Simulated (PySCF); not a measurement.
```xyz
16
charge 0, multiplicity 1
O     3.0482   -0.9090   -1.2032
C     3.1353   -0.4889   -0.0870
O     2.1525   -0.0371    0.6958
C     0.8131    0.0234    0.3508
C     0.2731   -0.3399   -0.8824
C    -1.1023   -0.2198   -1.0806
C    -1.9399    0.2553   -0.0696
O    -3.2743    0.3826   -0.2203
C    -1.3826    0.6176    1.1624
C    -0.0167    0.5007    1.3675
H     4.0834   -0.4113    0.4841
H     0.9150   -0.7134   -1.6759
H    -1.5270   -0.5061   -2.0477
H    -3.5256    0.0889   -1.1024
H    -2.0406    0.9879    1.9500
H     0.4333    0.7779    2.3227
```

Describe the molecule in this file.

Formula C₇H₆O₃. Its SMILES string is `O=COc1ccc(O)cc1`. Independent rings (smallest set): 1 of 6 members, 1 of them aromatic. Among its groups: phenol, ester. All atoms lie on one plane. Coordination: 7 C trigonal planar; 2 O bent.

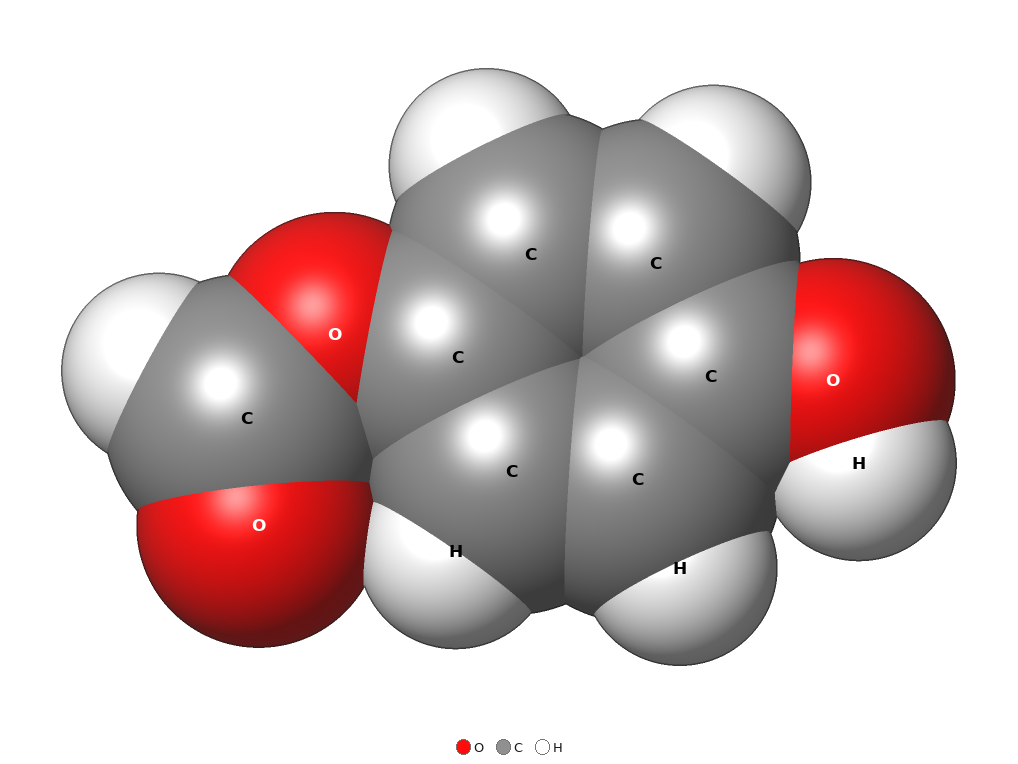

Figure made from data computed with PySCF.

Cost: the PBE0/pcSseg-1 NMR shielding run behind this (16 atoms in its input) took 29 s of wall time on one thread of Arm Neoverse V1, with a peak memory of 1 GiB. The host was shared with other jobs.
